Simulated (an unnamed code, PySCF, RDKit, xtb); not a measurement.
# Solving CH4GeNZn+, step by step

Given the formula CH4GeNZn+ (charge +1) and nothing else, which arrangement of the atoms is the most stable in the gas at 298.15 K, and what are its properties?

The funnel: GFN2-xTB relaxations, single points with a density functional, relaxations at PBE0-D3(BJ)/def2-SVP, harmonic vibrations, and a last energy at a higher level. All values are calculated.

7 further runs of the same task are left out: 7 set aside as unsound or not needed.

## 1. Candidates

A program enumerates the bonding patterns with one Lewis structure each (two rings at most, one unusual centre or charged pair), with their diastereomers. O–O, O–halogen and N–halogen bonds and N–N–N chains are not drawn. That gives 87 candidates, of which 1 could not be built in three dimensions.

c011 [NH2+]=[Ge]1[CH2][Zn]1; c021 [CH3][Ge]1=[NH+][Zn]1; c027 [CH+]1[Zn][NH][GeH2]1; c037 [CH2+][Zn][GeH]=[NH]; c049 [NH2+]=[Ge]=[CH][ZnH]; c066 [ZnH][CH]=[N+]=[GeH2]; c067 N[C]([ZnH])=[GeH+]; c070 C=[N+]1[Zn][GeH2]1; c071 [CH]#[Ge][Zn][NH3+]; c081 [ZnH][Ge]1=[NH+][CH2]1; c087 [CH]#[Ge][NH2+][ZnH]; c134 [CH2]=[Ge]1[NH2+][Zn]1; c152 [ZnH][C]1=[GeH][NH2+]1; c159 [CH+]=[Ge]([NH2])[ZnH]; c172 [GeH3][C]1=[NH+][Zn]1; c175 [NH2][Zn][C+]=[GeH2]; c176 [CH3][Ge]#[N+][ZnH]; c179 [NH3+][C]1=[GeH][Zn]1; c187 [CH]1=[GeH][Zn][NH2+]1; c197 [NH3+][Zn][C]#[GeH]; c198 [ZnH][NH2+][C]#[GeH]; c203 [CH2]1[N@@H+]2[Zn][Ge@H]12; c209 [NH2+]1[C@H]2[Zn][Ge@H]12; c214 C#[N+][GeH2][ZnH]; c260 C[N+]1=[GeH][Zn]1; c300 [CH]1=[GeH][NH2+][Zn]1; c301 N=[CH][GeH+][ZnH]; c305 [CH2]1[Zn][NH+]=[GeH]1; c306 [CH2+]/[GeH]=[N]\[ZnH]; c325 [NH2+]=[C]1[Zn][GeH2]1; c326 [ZnH]/[N]=[CH]/[GeH2+]; c328 [CH2+][Zn][N]=[GeH2]; c333 [NH2]/[GeH]=[C+]/[ZnH]; c334 [ZnH][C]1=[NH+][GeH2]1; c339 [GeH2]=[N+]1[CH2][Zn]1; c340 [ZnH][NH][CH]=[GeH+]; c359 [ZnH][N+]1=[CH][GeH2]1; c363 [ZnH][C]#[N+][GeH3]; c368 [ZnH][NH+]=[C]=[GeH2]; c423 [CH3][Zn][Ge]#[NH+]; and 46 more.

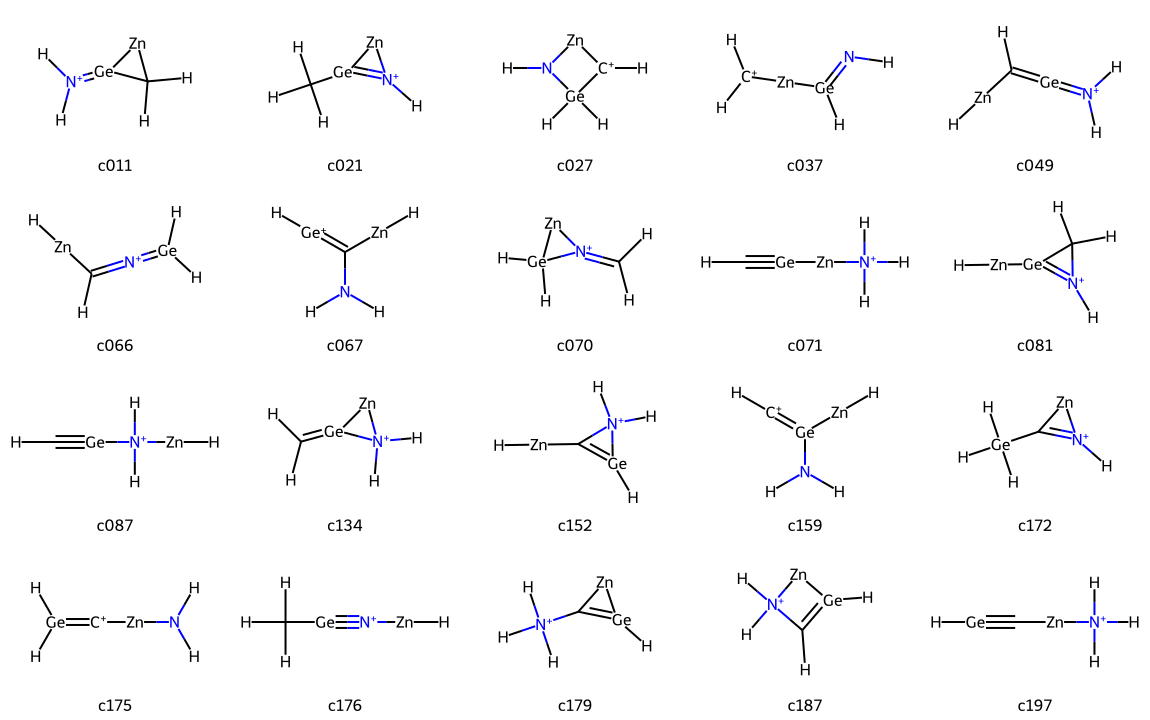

Structural formulas of the candidates (the first 20).

Candidates are built by distance geometry, with a force field where one applies, in up to four conformers (letters a to d). 16 starts with atoms placed at random are added, to find patterns that the rules miss.

## 2. Search with GFN2-xTB

All 126 starts are relaxed the same way. One of them, c187a (enumerated, embedded by distance geometry), in full:

The input, start.xyz:

```xyz
8
c187a
C     -1.102439     0.112660     0.343347
Ge    -1.835197    -0.996287    -0.996650
N      0.225460     0.173497     0.049499
Zn     0.676539    -0.982101    -1.465612
H     -1.750382     0.569948     1.044583
H     -3.330676    -0.607793    -1.391478
H      0.875254     0.132589     0.951822
H      0.509404     1.077595    -0.400183
```

Command:

```
$ xtb start.xyz --gfn 2 --opt --chrg 1
```

The program printed, shortened:

```text
* xtb version 6.7.1
[...]
          :  # basis functions                  26          :
[...]
          :  # electrons                        18          :
[...]
          :  Hamiltonian                  GFN2-xTB          :
[...]
          :  net charge                          1          :
          :  unpaired electrons                  0          :
[...]
   *** convergence criteria satisfied after 18 iterations ***
[...]
   *** GEOMETRY OPTIMIZATION CONVERGED AFTER 33 ITERATIONS ***
[...]
   *** convergence criteria satisfied after 3 iterations ***
[...]
         ::                     SUMMARY                     ::
         :::::::::::::::::::::::::::::::::::::::::::::::::::::
         :: total energy              -9.134169102604 Eh    ::
         :: gradient norm              0.000298705022 Eh/a0 ::
         :: HOMO-LUMO gap              2.505369945685 eV    ::
         ::.................................................::
         :: SCC energy                -9.231470221776 Eh    ::
         :: -> isotropic ES            0.104796150057 Eh    ::
         :: -> anisotropic ES         -0.009672058162 Eh    ::
         :: -> anisotropic XC          0.008016144516 Eh    ::
         :: -> dispersion             -0.004678617748 Eh    ::
         :: repulsion energy           0.097301119173 Eh    ::
         :: add. restraining           0.000000000000 Eh    ::
         :: total charge               1.000000000000 e     ::
         :::::::::::::::::::::::::::::::::::::::::::::::::::::
[...]
         9        2.0000           -0.5698170             -15.5055 (HOMO)
        10                         -0.4777463             -13.0001 (LUMO)
[...]
          | TOTAL ENERGY               -9.134169102604 Eh   |
          | GRADIENT NORM               0.000298705022 Eh/α |
          | HOMO-LUMO GAP               2.505369945685 eV   |
           -------------------------------------------------
[...]
```

## 3. The minima found

125 of the 126 relaxations converged; 33 ended on a minimum already found. 92 distinct structures remain, the lowest 22 here:

```tsv
label	start	SMILES after	spin	energy (kcal/mol)	note
c993a	drawn	[CH3][N]([ZnH])[Ge] ‡	singlet	0.0	bonds changed
c203a	drawn	[CH2][NH][GeH][Zn] ‡	singlet	5.9	bonds changed
c776b	drawn and random	[CH2][NH][GeH][Zn] ‡	singlet	6.1	bonds changed
c096	random	[Zn][CH2][NH][GeH] ‡	singlet	12.5	
c568a	drawn	[Zn][CH2][NH][GeH] ‡	singlet	13.5	bonds changed
c890	random and drawn	[ZnH][NH]1[CH2][Ge]1 ‡	singlet	15.2	
c634a	drawn	[CH2][N][Ge].[ZnH2] ‡	singlet	18.0	loosely bound
c663a	drawn	[NH2][CH][GeH][Zn] ‡	singlet	19.8	bonds changed
c187a	drawn	[NH2][CH][GeH][Zn] ‡	singlet	20.9	bonds changed
c922a	drawn	[CH2][N]([ZnH])[GeH] ‡	singlet	21.9	bonds changed
c191	random	[CH2][N]([ZnH])[GeH] ‡	singlet	23.5	
c134b	drawn	[NH2][Ge][CH2][Zn] ‡	singlet	23.8	bonds changed
c011a	drawn	[NH2][Ge][CH2][Zn] ‡	singlet	24.7	bonds changed
c515a	drawn	C=[N+]=[GeH][ZnH]	singlet	27.1	
c423a	drawn	[CH3][Zn][Ge]#[NH+]	singlet	28.4	
c696b	drawn	[H]1[ZnH][NH][CH][Ge]1 ‡	singlet	30.5	H-bridged
c070a	drawn	[CH2][N][GeH2][Zn] ‡	singlet	31.6	bonds changed
c159b	drawn	[ZnH][CH]1[NH2][Ge]1 ‡	singlet	32.9	bonds changed
c340a	drawn	[ZnH][NH][CH][GeH] ‡	singlet	33.5	
c021a	drawn	[CH3][Ge]([NH])[Zn] ‡	singlet	33.7	bonds changed
c892a	drawn	C#[N+][Zn][GeH3]	singlet	34.8	
c340b	drawn	[ZnH][NH][CH][GeH] ‡	singlet	34.8
```

‡ marks the bonded skeleton alone, with all bonds drawn single: no Lewis structure was assigned that passes a check against the bond lengths.

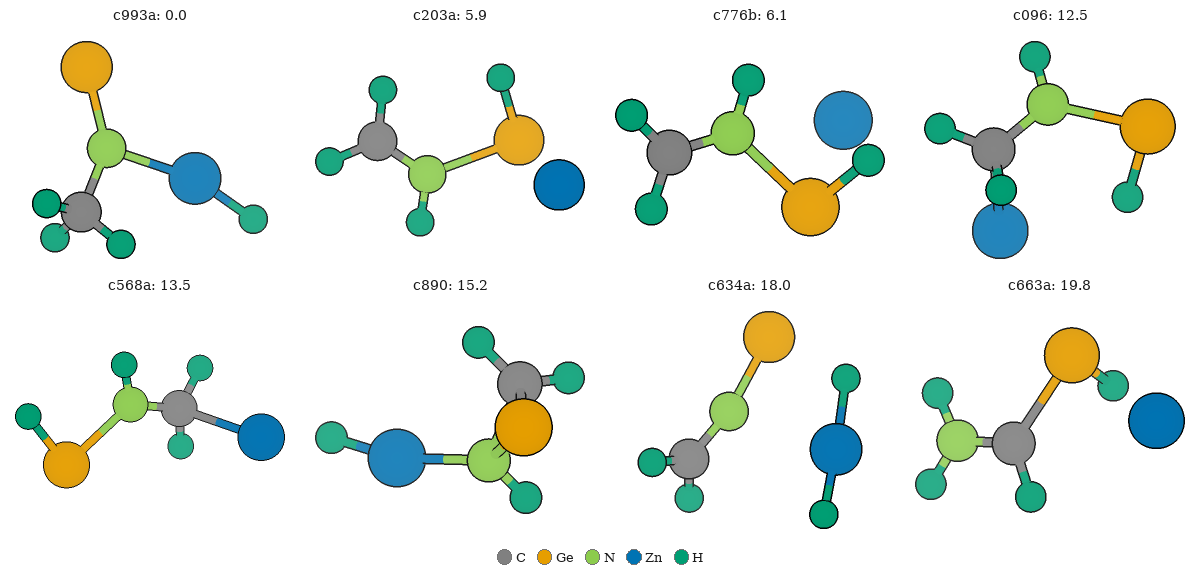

The 8 lowest minima that did not fall apart, with their GFN2-xTB energies in kcal/mol.

## 4. Single points on the low minima

A choice of the minima (the low ones first, few conformers of a pattern, up to a cap) and the lowest that fell apart get a single point at r2SCAN-D4/def2-SVP on the tight-binding geometry, and one at HF/STO-3G for comparison. The lowest singlets are also tried as triplets at the same geometry (label ending in t). Within 40 kcal/mol but not screened, among others: c070a, c159b, c340a, c021a, c892a, c340b, c680a, c603, c672a, c930a and 3 more. The first, c993a:

The input, input.yaml:

```yaml
crystal:
  periodic: [false, false, false]
  atoms:
    - symbol: C
      position_ang: [-1.030321, -0.335740, 0.660405]
    - symbol: Ge
      position_ang: [-2.757527, 0.489170, -1.658094]
    - symbol: "N"
      position_ang: [-1.411461, 0.122122, -0.686317]
    - symbol: Zn
      position_ang: [0.425614, 0.296663, -1.497236]
    - symbol: H
      position_ang: [-0.069220, 0.089322, 0.987058]
    - symbol: H
      position_ang: [-1.793931, -0.026965, 1.378743]
    - symbol: H
      position_ang: [-0.958390, -1.426768, 0.680977]
    - symbol: H
      position_ang: [1.885209, 0.357323, -1.651220]
basis:
  gaussian: {orbitals: def2-SVP}
total_charge: 1
hamiltonian: {xc: {name: r2SCAN}, dispersion: d4}
scf: {lower_state_search: off}
output: {orbitals: {seedname: orbitals}}
```

Command:

```
$ dft run input.yaml --threads 2 --pin off --max-ram 4350MiB --events-out events.jsonl --progress --plain --runs-dir runs
```

The program printed, shortened:

```text
Warning: RAYON_NUM_THREADS=2 ignored (pool sized by the plan → 2); use --threads N
Functional definition: r2SCAN
  name "r2SCAN"
[...]
1271 factors; their error is unknown
[...]
mean field -107504.81336213 eV, -3950.7290216785 hartree, gradient 1.6e-6 eV, S^2 0.000000; 0 other end points of the search recorded, 0 dependent functions left out
reference -107504.81337513 eV, -3950.7290221563 hartree; 39, 39 occupied and 72, 72 virtual orbitals, 1271 factors
Total energy: -107504.85335789 eV, -3950.7304914958 hartree
Checks for a lower state left out: stability, starts, cluster_reference, orbital_swaps, neighbouring_geometries, increment
```

Run time: 1.2 s. Hardware: 2 threads of Intel Xeon 6975P-C (Granite Rapids), shared host.

Relative energies in kcal/mol, each column from its lowest structure that stays in one piece:

```tsv
label	SMILES	spin	GFN2-xTB	HF/STO-3G	r2SCAN-D4/def2-SVP
c993a	[CH3][N]([ZnH])[Ge] ‡	singlet	0.0	35.3	0.0
c203a	[CH2][NH][GeH][Zn] ‡	singlet	5.9	35.8	2.3
c776b	[CH2][NH][GeH][Zn] ‡	singlet	6.1	38.1	3.1
c890	[ZnH][NH]1[CH2][Ge]1 ‡	singlet	15.2	47.6	10.6
c663a	[NH2][CH][GeH][Zn] ‡	singlet	19.8	50.2	11.1
c187a	[NH2][CH][GeH][Zn] ‡	singlet	20.9	52.4	11.2
c134b	[NH2][Ge][CH2][Zn] ‡	singlet	23.8	0.8	12.1
c011a	[NH2][Ge][CH2][Zn] ‡	singlet	24.7	0.0	14.5
c922a	[CH2][N]([ZnH])[GeH] ‡	singlet	21.9	78.2	17.4
c515a	C=[N+]=[GeH][ZnH]	singlet	27.1	70.5	19.2
c191	[CH2][N]([ZnH])[GeH] ‡	singlet	23.5	75.8	19.3
c423a	[CH3][Zn][Ge]#[NH+]	singlet	28.4	43.0	20.5
c568a	[Zn][CH2][NH][GeH] ‡	singlet	13.5	63.1	20.6
c096	[Zn][CH2][NH][GeH] ‡	singlet	12.5	65.7	22.6
c696b	[H]1[ZnH][NH][CH][Ge]1 ‡	singlet	30.5	99.7	25.1
c634a	[CH2][N][Ge].[ZnH2] ‡	singlet	18.0	111.8	27.1
c203at	[CH2][NH][GeH][Zn] ‡	triplet	–	–	46.0
c055	[H][H].[NH][C][GeH][Zn] ‡	singlet	47.5	97.6	47.4
c993at	[CH3][N]([ZnH])[Ge] ‡	triplet	–	–	76.6
```

‡ marks the bonded skeleton alone, with all bonds drawn single: no Lewis structure was assigned that passes a check against the bond lengths.

## 5. A second chance for lost patterns

Some ordinary bonding patterns rearranged or fell apart under GFN2-xTB. Their starts are relaxed at r2SCAN-D4/def2-SVP instead (label ending in r). The first, c021ar:

The input, input.yaml:

```yaml
crystal:
  periodic: [false, false, false]
  atoms:
    - {symbol: C, position_ang: [-1.164650, -0.233608, 1.194095]}
    - {symbol: Ge, position_ang: [-0.419160, -0.060801, -0.491984]}
    - {symbol: "N", position_ang: [0.224535, 0.132247, -2.143424]}
    - {symbol: Zn, position_ang: [-1.660490, -0.069346, -2.776920]}
    - {symbol: H, position_ang: [-1.087726, -1.067492, 1.920616]}
    - {symbol: H, position_ang: [-2.209377, -0.012029, 1.126914]}
    - {symbol: H, position_ang: [-0.631034, 0.618433, 1.768782]}
    - {symbol: H, position_ang: [1.193219, 0.217628, -2.468070]}
basis:
  gaussian:
    orbitals: def2-SVP
scf:
  lower_state_search: off
relax:
  f_tol: 0.01
hamiltonian:
  xc: {name: r2SCAN}
  dispersion: d4
total_charge: 1
output: {orbitals: {seedname: orbitals}}
```

Command:

```
$ dft run input.yaml --threads 2 --pin off --max-ram 4350MiB --events-out events.jsonl --progress --plain --runs-dir runs
```

The program printed, shortened:

```text
Warning: RAYON_NUM_THREADS=2 ignored (pool sized by the plan → 2); use --threads N
[...]
[... 2 set-up lines as earlier in the session ...]
[...]
1271 factors; their error is unknown
[...]
mean field -107502.47620719 eV, -3950.6431328189 hartree, gradient 3.2e-6 eV, S^2 0.000000; 0 other end points of the search recorded, 0 dependent functions left out
[...]
reference -107502.47622133 eV, -3950.6431333383 hartree; 39, 39 occupied and 72, 72 virtual orbitals, 1271 factors
[...]
Atom 4 at    -1.152294    -1.184327     1.597775 Å, force     0.000509     0.004193    -0.002270 eV/Å
Atom 5 at    -1.907515     0.438943     1.551265 Å, force     0.004537    -0.002681    -0.002507 eV/Å
Atom 6 at    -0.113127     0.280398     1.374262 Å, force    -0.002978    -0.001383    -0.000728 eV/Å
Atom 7 at     0.967549     0.646491    -1.716912 Å, force    -0.000914    -0.001843     0.004238 eV/Å
Dipole moment:    -0.014085    -0.016543    -0.309131 e Å
Checks for a lower state left out: stability, starts, cluster_reference, orbital_swaps, neighbouring_geometries, increment
```

It took 41 s on 2 threads of Intel Xeon 6975P-C (Granite Rapids), shared host.

Energies at r2SCAN-D4/def2-SVP after that relaxation, from the lowest structure of the screen (which was not relaxed at this level):

```tsv
label	SMILES	spin	energy (kcal/mol)
c021ar	[CH3][Ge]1=[NH+][Zn]1	singlet	14.4
c070ar	C=[N+]1[Zn][GeH2]1	singlet	24.2
c081ar	[ZnH][Ge]1=[NH+][CH2]1	singlet	32.3
```

(Continued in part 2 of 3.)
